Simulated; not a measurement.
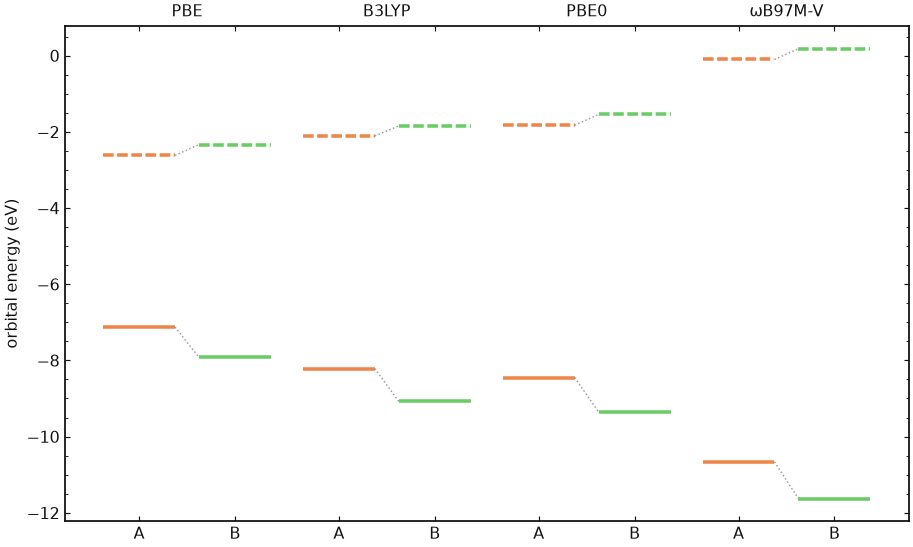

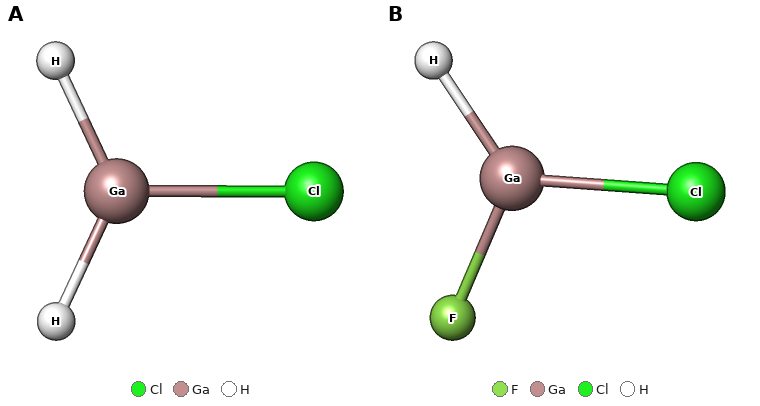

One change: A, GaH₂Cl (SMILES [Cl][GaH2]), becomes B, GaHClF (SMILES [F][GaH][Cl]). H on Ga is replaced by F. HOMO (solid) and LUMO (dashed) computed in def2-TZVPP at PBE0-D4/def2-TZVP geometries, both minima by their frequencies, gas phase. Empty levels above zero depend strongly on the basis.

Q: What does the change do to HOMO and LUMO?

A: PBE: the HOMO falls by 0.79 eV, the LUMO rises by 0.29 eV, and the separation goes from 4.50 to 5.59 eV. B3LYP: the HOMO falls by 0.86 eV, the LUMO rises by 0.26 eV, and the separation goes from 6.10 to 7.23 eV. PBE0: the HOMO falls by 0.90 eV, the LUMO rises by 0.28 eV, and the separation goes from 6.62 to 7.81 eV. ωB97M-V: the HOMO falls by 0.97 eV, the LUMO rises by 0.28 eV, and the separation goes from 10.56 to 11.81 eV.

Q: Do the functionals agree on the effect?

A: They agree on the direction for both levels; the HOMO shift lies between −0.97 and −0.79 eV and the LUMO shift between 0.26 and 0.29 eV, while the separations themselves differ by up to 6.2 eV between functionals.
